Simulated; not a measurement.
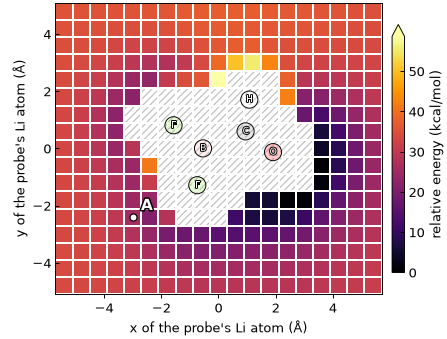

CHBF₂O (SMILES O=CB(F)F) with the probe Li+. The probe is moved over the molecule's main plane. First axis: x of the probe's Li atom. Second axis: y of the probe's Li atom. Nothing is relaxed (molecule and probe rigid). The grid has 19 × 17 points. At 68 points there is no value (left out of the scan, as a rule where atoms come close). Points are written as (first, second). All energies are given in kcal/mol relative to the lowest grid point. Method: RKS r2SCAN0-D4/def2-SVP.

In the figure: one coloured cell a grid point, labelled circles for the molecule's atoms, projected on the plane, one colour for all values above the top of the scale, hatched blanks where no value was computed, the point A.

> Which way does the force act at A, and how strong is it?

A, at (−3.0 Å, −2.4 Å), is not a stationary point. The computed force is 0.36 eV/Å in the plane, pointing right in the picture (components 0.34 and 0.12 eV/Å).

The run behind this (7 atoms in its input) needed 40 min (wall time) on one thread of Arm Neoverse N1. The command was `dft run input.yaml --threads 1 --pin off --max-ram 2560MiB --backend cpu --events-out ev --progress --plain --runs-dir out`. The host was shared, so the time is rough. The program was a development build.
